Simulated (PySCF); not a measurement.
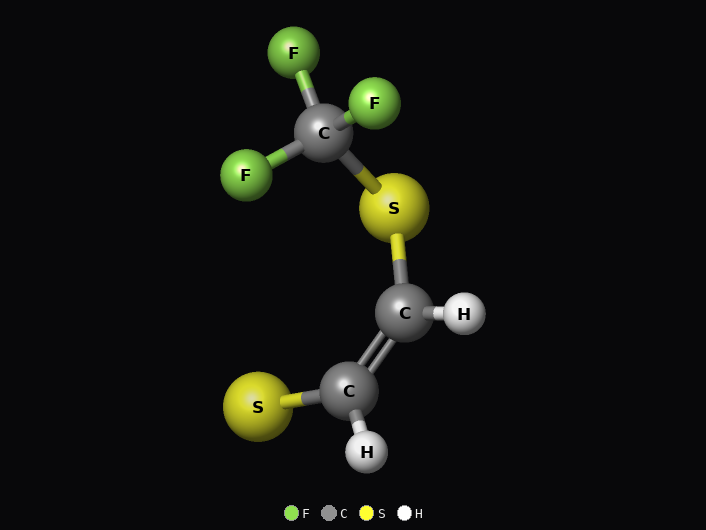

The species has charge −1 and is a spin singlet. The geometry was computed by an optimisation with GFN2-xTB. No frequency run is at hand to confirm it as a minimum. Level of theory: PBE0/def2-SVPD, gas phase (PySCF 2.14.0).

Q: Estimate the mean static polarisability.

A: 101.9 bohr³.

Q: Give the HOMO energy (Kohn–Sham orbital) at this level.

A: −1.16 eV.

Run time: the TDDFT PBE0/def2-SVPD run behind this (10 atoms in its input) needed 20 s (wall time) on one thread of Arm Neoverse V2, with a peak memory of 0.86 GiB. The host was shared with other jobs, which can slow a run.
